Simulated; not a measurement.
## Electronic structure of C$_{2}$H$_{7}$BGaNO in real space

```xyz
13

B    -0.9191   -2.9470   -0.5042
Ga    0.1076   -1.2185   -0.0622
O     1.7947   -0.7099    0.4838
C     1.4224    0.6430    0.4767
N     0.0362    0.6111    0.0578
C    -0.7303    1.8068   -0.0793
H    -2.0623   -2.9041   -0.8448
H    -0.3864   -4.0113   -0.4259
H     1.5378    1.0887    1.4800
H     2.0500    1.2207   -0.2239
H    -1.7446    1.5677   -0.4037
H    -0.8077    2.3599    0.8680
H    -0.2984    2.4927   -0.8223
```

Geometry: PBE0-D4/def2-TZVP.

All numbers below come from RKS PBE0-D4/def2-TZVPP.

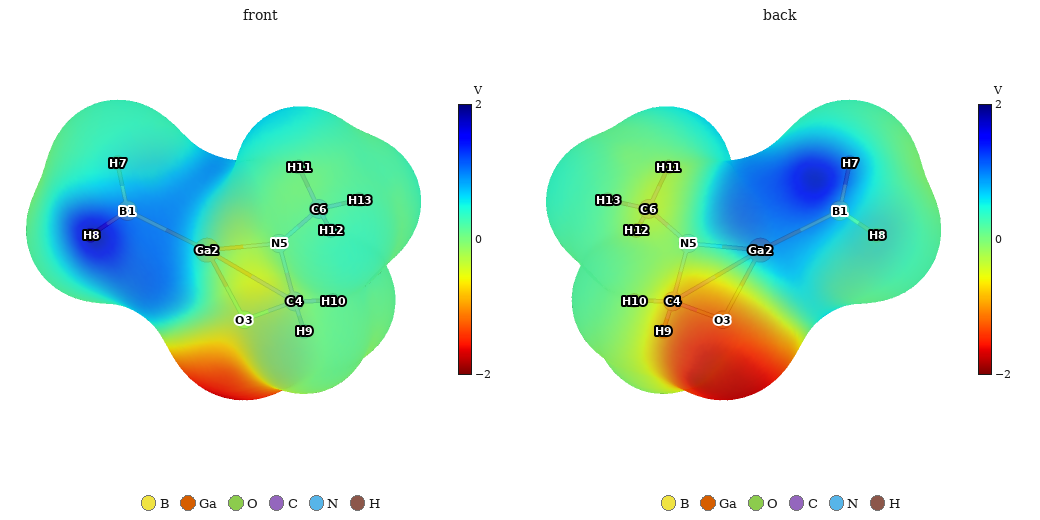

Figure 1. The molecular electrostatic potential painted on the density surface at 0.001 e/bohr³, seen from the front and from behind; the colour scale runs from red (negative) to blue (positive).

Q: Describe the electrostatic potential map.

A: The most negative region (about −1.8 V) lies over O3, the most positive (about +1.7 V) over B1. O3 is a likely acceptor of a hydrogen bond.

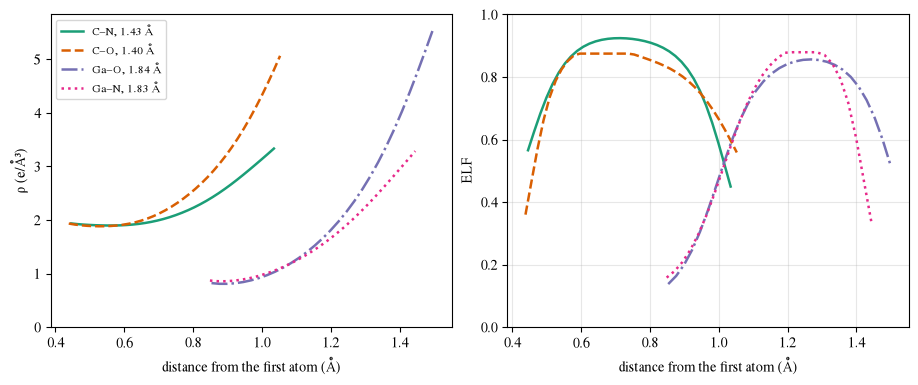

Figure 2. Electron density and electron localisation function along straight lines between neighbouring atoms. The curves leave out the atomic cores.

Q: What can be read from the curves?

A: C–N (1.43 Å): ρ at the midpoint is about 2 e/Å³; the ELF peaks at about 0.90 between the atoms (localised, covalent bonding).
C–O (1.40 Å): the density is about 2.1 e/Å³ at the midpoint, with its minimum of 1.9 e/Å³ about 0.5 Å from C; the ELF peaks at about 0.85 between the atoms: a shared but strongly polarised pair.
Ga–O (1.84 Å): ρ is about 0.82 e/Å³ halfway; the ELF peaks at about 0.85 in the valence shell of O, 0.6 Å from its nucleus, and is about 0.25 at the midpoint.
Ga–N (1.83 Å): the density is about 0.87 e/Å³ at the midpoint; the ELF peaks at about 0.90 in the valence shell of N, 0.6 Å from its nucleus, and is about 0.25 at the midpoint.

The PBE0-D4/def2-TZVPP single point behind this (13 atoms in its input) took 2.1 s of wall time on one NVIDIA H100 GPU, with 2 threads of AMD EPYC 7R13. Launch command: `dft run in.yaml --threads 2 --pin off --events-out ev --progress --plain --max-ram 22528MiB --backend cuda --devices 0, --max-vram 18GiB`. The host and GPU were shared, so the time is rough. The program was a development build.
